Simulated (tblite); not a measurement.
**C2H6GeOS: frequency calculation**

The run: frequency calculation of C2H6GeOS, SMILES CC(=S)[O][GeH3]. Method and program: GFN1-xTB, R-SCC (tblite 0.8.0).

The geometry was optimised with GFN1-xTB.

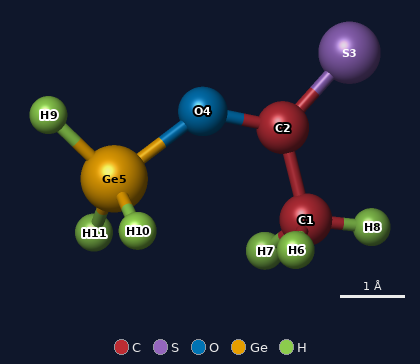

The input geometry (ball-and-stick view, seen at a tilt; atoms are numbered from 1 in the order of the input). Sticks mark near contacts. Bond lengths as drawn: C–C 1.51 Å, C–H 1.09 Å, C–O 1.34 Å, C–S 1.62 Å, Ge–H 1.48 to 1.49 Å and Ge–O 1.81 Å.

Input (run.py)
```python
"""GFN1-xTB harmonic vibrations"""
import json
import numpy as np
from tblite.interface import Calculator
from tblite.interface import symbols_to_numbers
from ase.data import atomic_masses

symbols = list(map(str, np.loadtxt("geom.xyz", skiprows=2, usecols=0, dtype=str, ndmin=1)))
numbers = np.array(symbols_to_numbers(symbols))
positions = np.loadtxt("geom.xyz", skiprows=2, usecols=(1, 2, 3), ndmin=2) / 0.5291772

calc = Calculator("GFN1-xTB", numbers, positions, charge=0, uhf=0)
calc.set("verbosity", 0)
calc.set("accuracy", 0.1)
wfn = calc.singlepoint()
h = 0.01  # bohr
n = positions.size
H, D = np.zeros((n, n)), np.zeros((n, 3))
for a in range(n):
    g, d = [], []
    for sign in (1, -1):
        x = positions.ravel().copy()
        x[a] += sign * h
        calc.update(x.reshape(-1, 3))
        y = calc.singlepoint()
        g.append(y.get('gradient').ravel())
        d.append(y.get('dipole'))
    H[a], D[a] = (g[0] - g[1]) / (2 * h), (d[0] - d[1]) / (2 * h)
mass = np.repeat(atomic_masses[numbers], 3)
H = (H + H.T) / 2 / np.sqrt(np.outer(mass, mass))
# project out translations and rotations
com = positions - atomic_masses[numbers] @ positions / atomic_masses[numbers].sum()
T = [np.tile(v, len(numbers)) for v in np.eye(3)] + [np.cross(com, v).ravel() for v in np.eye(3)]
U, sv, _ = np.linalg.svd((np.array(T) * np.sqrt(mass)).T)
Q = U[:, (sv > 1e-3 * sv.max()).sum():]
w, V = np.linalg.eigh(Q.T @ H @ Q)
freq = np.sign(w) * np.sqrt(np.abs(w)) * 5140.487
inten = (((Q @ V).T / np.sqrt(mass)) @ D) ** 2
inten = inten.sum(axis=1) * 974.88
print(f"E = {wfn.get('energy'):.8f} Eh, max gradient {np.abs(wfn.get('gradient')).max():.2e} Eh/bohr")
print("mode   frequency/cm^-1   IR/(km/mol)")
for i, (v, s) in enumerate(zip(freq, inten), 1):
    print(f"{i:4d} {v:14.2f} {s:14.3f}")
zpe = freq[freq > 0].sum() / 2 / 219474.63
print(f"imaginary modes: {(freq < -10).sum()}, zero-point energy {zpe:.6f} Eh = {zpe * 627.5095:.4f} kcal/mol")
out = {k: np.asarray(wfn.get(k)).tolist() for k in ("energy", "gradient", "charges", "dipole", "orbital-energies", "orbital-occupations")}
out.update(symbols=symbols, positions=(positions * 0.529177210903).tolist(), frequencies=freq.tolist(), intensities=inten.tolist(), zpe=zpe)
json.dump(out, open("results.json", "w"))
```

File geom.xyz
```
11

C     -0.606222    -1.124946     0.735885
C      0.851083    -0.776446     0.592757
S      2.025268    -1.651389     1.280129
O      1.114161     0.310160    -0.144592
Ge     0.060307     1.487280    -1.028330
H     -1.137582    -0.283825     1.193143
H     -1.037041    -1.301399    -0.255175
H     -0.730511    -2.012777     1.350828
H      1.074875     2.401230    -1.595385
H     -0.839265     2.145580    -0.046807
H     -0.709773     0.749533    -2.061852
```

Run on 1 thread of Arm Neoverse V2, 24 GiB of memory available, shared host.

Launch command:
```bash
python run.py
```

What the program printed
```
E = -17.50828101 Eh, max gradient 6.50e-05 Eh/bohr
mode   frequency/cm^-1   IR/(km/mol)
   1         -58.66          0.225
   2         102.06          3.508
   3         124.75          0.609
   4         161.24          0.023
   5         251.54         28.081
   6         373.76          4.632
   7         458.07          1.734
   8         543.19         75.915
   9         577.18        115.573
  10         619.71        151.013
  11         748.49        369.966
  12         802.40          0.851
  13         807.35        159.751
  14         816.06        166.741
  15         970.53         16.738
  16         996.74         28.491
  17        1184.61        306.522
  18        1296.00        359.835
  19        1330.34         76.437
  20        1423.05          4.576
  21        1429.29         10.468
  22        2195.38        527.072
  23        2210.66        259.811
  24        2260.43        249.360
  25        2960.43         10.449
  26        2988.43         21.449
  27        3096.86         10.082
imaginary modes: 1, zero-point energy 0.070005 Eh = 43.9287 kcal/mol
```

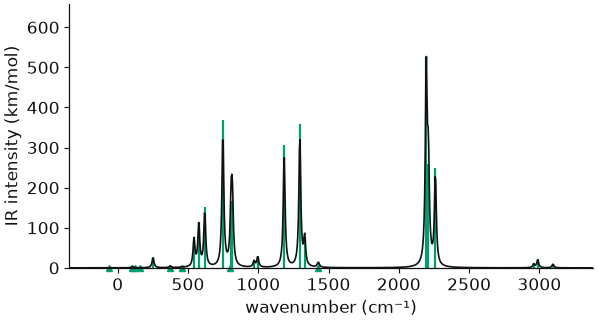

Harmonic infrared spectrum, unscaled: sticks (degenerate modes added up, dark ones marked on the axis) with a Lorentzian envelope of 16 cm⁻¹ full width, scaled to the tallest stick; imaginary modes are drawn at negative wavenumbers. 27 modes from 59i to 3097 cm⁻¹, 1 imaginary beyond 8i (59i cm⁻¹): not a clean minimum; so soft a mode can be a shallow saddle, an incomplete relaxation or noise of the force constants. The strongest line is at 2195 cm⁻¹ (527 km/mol).

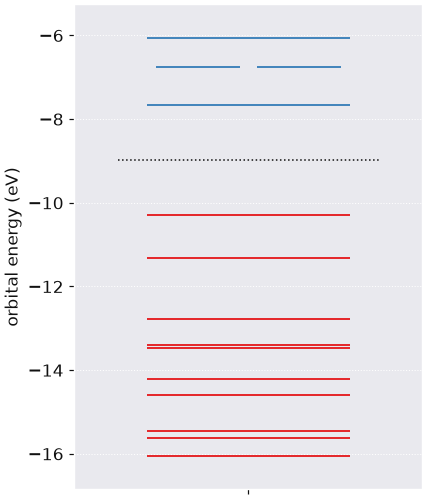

Orbital energies near the frontier; the dotted line parts filled from empty levels, and levels within 0.02 eV of each other stand side by side. Highest filled −10.30 eV, lowest empty −7.67 eV, 2.63 eV apart.

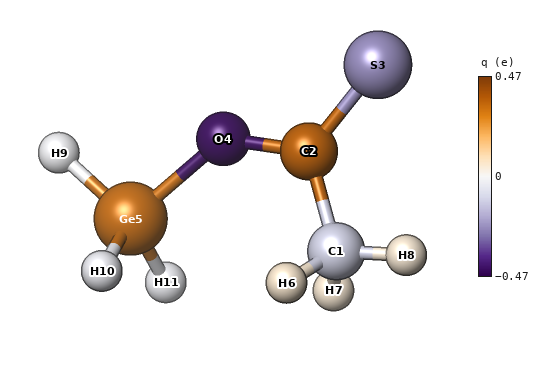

Mulliken charges, as the colour of each atom (ball-and-stick view, seen at a tilt; atoms are numbered from 1 in the order of the input). By element: C −0.10 to +0.36, S −0.24, O −0.44, Ge +0.35 and H −0.03 to +0.05 e.

Results in brief

```tsv
quantity	value
outcome	converged
total energy	−17.508281 hartree
basis functions	42
largest force	0.005 eV/Å
HOMO	−10.30 eV
LUMO	−7.67 eV
zero-point energy	0.070005 hartree
dipole moment	4.02 D
wavenumbers, lowest and highest	59i and 3097 cm⁻¹
peak memory	0.069 GiB
```

The tblite run behind this (11 atoms in its input) took 0.46 s of wall time on one thread of Arm Neoverse V2. The machine was shared with other jobs.
